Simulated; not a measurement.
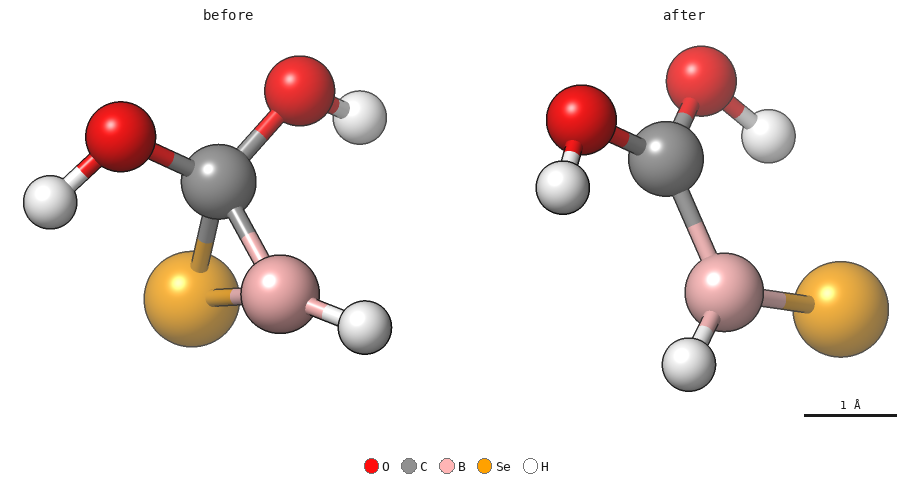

The structure of CH3BO2Se (coarse preliminary run) before (left) and after (right) a relaxation, at one scale.

Style: ball-and-stick. Shown at a tilt.

The start comes from a force field.

Method: RKS PBE-D4/def2-SVP.

Input file:
```yaml
crystal:
  periodic: [false, false, false]
  atoms:
    - {symbol: O, position_ang: [-0.452800, 1.321100, 0.748500]}
    - {symbol: C, position_ang: [0.130500, 0.285000, 0.096300]}
    - {symbol: O, position_ang: [1.366200, -0.000300, 0.623000]}
    - {symbol: B, position_ang: [-0.707300, -0.956900, -0.150600]}
    - {symbol: Se, position_ang: [-0.001000, 0.231500, -1.769900]}
    - {symbol: H, position_ang: [-1.253700, 1.689500, 0.165300]}
    - {symbol: H, position_ang: [1.919600, -0.573200, -0.001700]}
    - {symbol: H, position_ang: [-0.909400, -2.053800, 0.233400]}
basis:
  gaussian: {orbitals: def2-SVP}
hamiltonian: {xc: pbe, dispersion: d4}
relax: {f_tol: 0.03, max_steps: 200}
```

Describe what moved and what it gained.

Answer. Se5 moves most after the best rigid fit: 2.12 Å. By element the largest moves are Se 2.12 Å, H 1.52 Å, O 0.75 Å, B 0.46 Å, C 0.29 Å. Near-neighbour distances that change, for instance: O1–Se5 2.781 → 4.134 Å, C2–Se5 1.872 → 2.860 Å, Se5–H7 2.732 → 2.061 Å, B4–Se5 2.129 → 1.869 Å. Bonds break: C2–Se5 (1.87 → 2.86 Å). Bond angles that change, for instance: C2–B4–Se5 58.9° → 110.8°, C2–B4–H8 143.3° → 118.5°, Se5–B4–H8 145.4° → 130.6°. Over 20 accepted moves (21 points after the start) the energy falls by 2.432 eV. Largest force component: 3 eV/Å at the start, 0.02 eV/Å at the end. The line search rejected the trial step at point 5 of the run, counted from 0. Cost: 29 s on 4 threads of Intel Xeon Platinum 8488C, with other jobs on the host.
